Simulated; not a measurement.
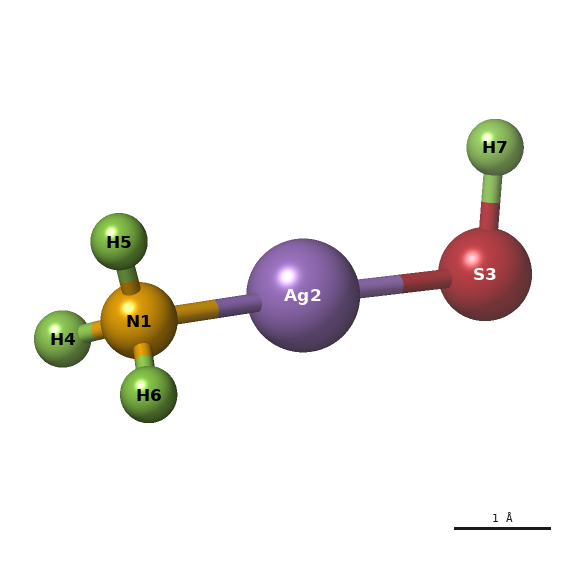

The picture comes from a calculation with the program.

Atoms carry their numbers in the input. The species is neutral and a spin singlet. Geometry: moved along internal coordinates away from the minimum.

Estimate the angles Ag2–N1–H4, Ag2–N1–H5, Ag2–N1–H6, H4–N1–H5, H4–N1–H6, H5–N1–H6, N1–Ag2–S3, Ag2–S3–H7.

```json
{"angle": "Ag2–N1–H4", "degrees": "111.3"}
{"angle": "Ag2–N1–H5", "degrees": "111.1"}
{"angle": "Ag2–N1–H6", "degrees": "111.1"}
{"angle": "H4–N1–H5", "degrees": "107.7"}
{"angle": "H4–N1–H6", "degrees": "107.8"}
{"angle": "H5–N1–H6", "degrees": "107.6"}
{"angle": "N1–Ag2–S3", "degrees": "178.2"}
{"angle": "Ag2–S3–H7", "degrees": "95.1"}
```

The run behind this (7 atoms in its input) took 1.6 s of wall time on 4 threads (processor not recorded). The program was a development build.
